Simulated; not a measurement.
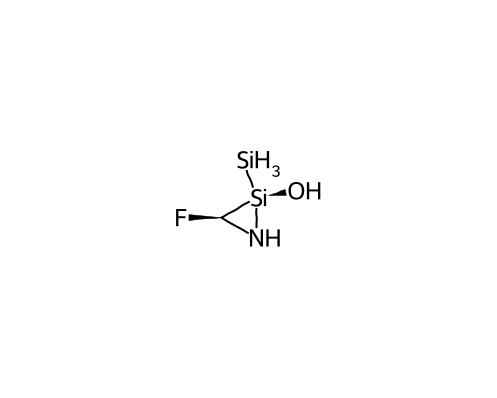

Computed geometry: PBE0-D4/def2-TZVP optimisation. No frequency run is at hand to confirm it as a minimum. Level of theory: RKS r2SCAN-D4/def2-TZVPP.

What is the HOMO energy (Kohn–Sham orbital)?

Answer. −6.27 eV.

Give the dispersion correction at this level.

Answer. −6.8 kJ/mol.

Estimate the HOMO–LUMO gap.

Answer. 5.20 eV.

Estimate the dipole moment.

Answer. 1.58 D.

The r2SCAN-D4/def2-TZVPP single point behind this (12 atoms in its input) took 4 s of wall time on one NVIDIA H100 GPU, with 2 threads of AMD EPYC 7R13. The host and GPU were shared, so the time is rough. The program was a development build.
